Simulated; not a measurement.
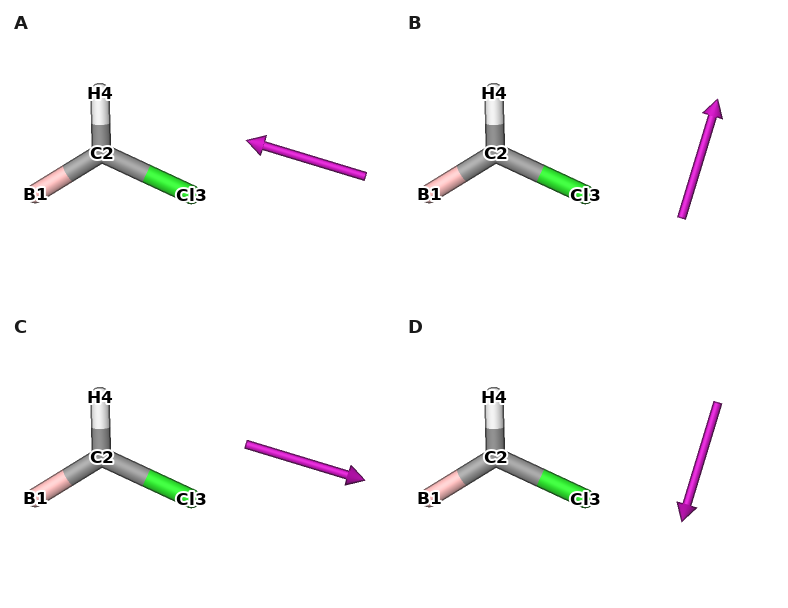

The same molecule four times, each with an arrow. State: neutral, doublet. The computed structure is the end point of a PBE0-D4/def2-TZVP optimisation. No frequency run is at hand to confirm it as a minimum. Level of theory: UKS PBE0-D4/def2-TZVP.

### Which arrow points along the dipole moment, from the negative to the positive end?

A. The dipole moment is 1.43 D; it points from the side of Cl3 to the side of B1 (the outermost atoms at the two ends).

The PBE0-D4/def2-TZVP run behind this (4 atoms in its input) took 8 s (wall time) on 2 threads of AMD EPYC 9R45. The host was shared, and the program was a development build.
